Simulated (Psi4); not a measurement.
**BH2O (SMILES [BH]O) in Psi4**

Aim: a stability test of BH2O.

The results are computed with Psi4 1.11.

### 1 The structure to begin with

BH2O: 4 atoms, total charge 0, spin state doublet. SMILES: `[BH]O`. The coordinates come from a PBE0-D4/def2-TZVP relaxation.

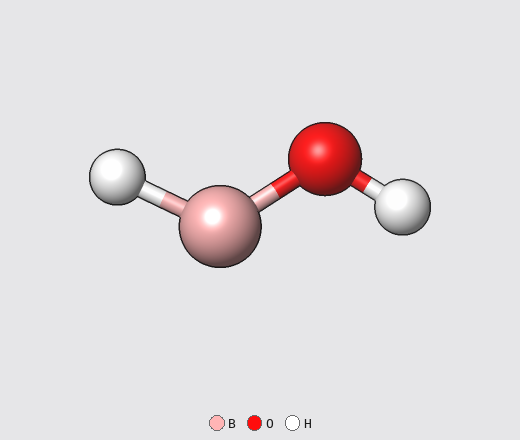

The structure, seen from a chosen angle (boron pink, oxygen red, hydrogen white).

### 2 The run

File job.in:

```
memory 1600 mb

molecule {
  0 2
  B     -0.006100    -0.485500     0.388300
  O      0.119700     0.544500    -0.448600
  H     -1.064200    -1.032400     0.540300
  H      1.006100     0.913200    -0.500300
  symmetry c1
}

set {
  basis 6-311++G(2d,2p)
  reference uks
  stability_analysis follow
}

E, wfn = energy('lrc-wpbe', return_wfn=True)
```

The run is started by

```bash
$ psi4 -i job.in -o job.out -n 1
```

job.out:

```text
Psi4 1.11 release

psi4.driver.p4util.exceptions.ValidationError: Stability analysis root following is only available for unrestricted Hartree--Fock, not present UKS

Printing out the relevant lines from the Psithon --> Python processed input file:
    """)
    core.IO.set_default_namespace("")
    core.set_global_option("BASIS", "6-311++G(2d,2p)")
    core.set_global_option("REFERENCE", "uks")
    core.set_global_option("STABILITY_ANALYSIS", "follow")
--> E, wfn = energy('lrc-wpbe', return_wfn=True)

!----------------------------------------------------------------------------------!
!                                                                                  !
!  Stability analysis root following is only available for unrestricted Hartree--  !
!     Fock, not present UKS                                                        !
!                                                                                  !
!----------------------------------------------------------------------------------!

    Psi4 run time: 0:00:00.06
```

Run time: 1.3 s. Hardware: 1 thread of Intel Xeon Platinum 8259CL at 2.50GHz (Skylake/Cascade Lake), shared host; peak memory 0.14 GiB.

### 3 Reading the log

The program refused the input.

The telling line is `psi4.driver.p4util.exceptions.ValidationError: Stability analysis root following is only available for unrestricted Hartree--Fock, not present UKS`. As typed, the program can't run this.
